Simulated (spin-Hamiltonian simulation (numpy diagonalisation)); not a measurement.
# Magnetometry of isolated spins: Gd³⁺

Computed from a spin Hamiltonian for Gd³⁺ in a powder, as isolated centres without exchange between them. Spin S = 7/2; g = 1.9871; D = 985 MHz; E = 98.5 MHz. χ is taken as moment over field at 0.1 T.

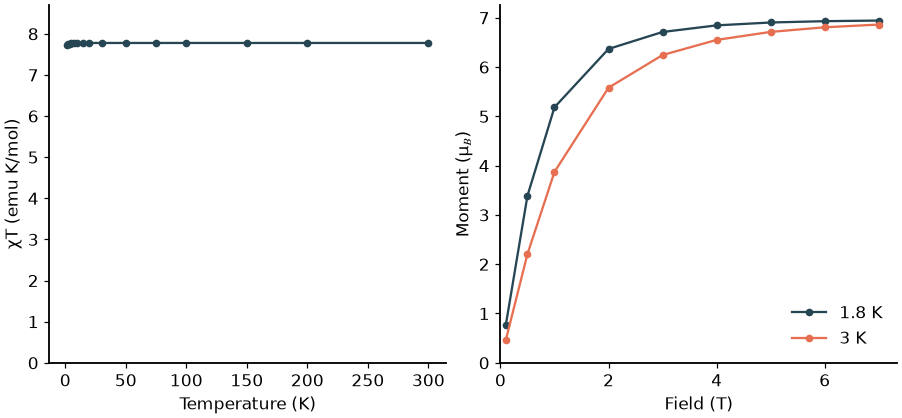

At 300 K χT is 7.777 emu K/mol, an effective moment of 7.89 μ_B. Free spins with S = 7/2 and these g values give the same: N_A μ_B² g² S(S + 1)/3k_B = 7.777. Down to 1.8 K it stays within 1 % of that value: Curie's law holds. At 1.8 K and 7 T the moment is 6.94 μ_B, close to the saturation value g S = 6.95 μ_B.
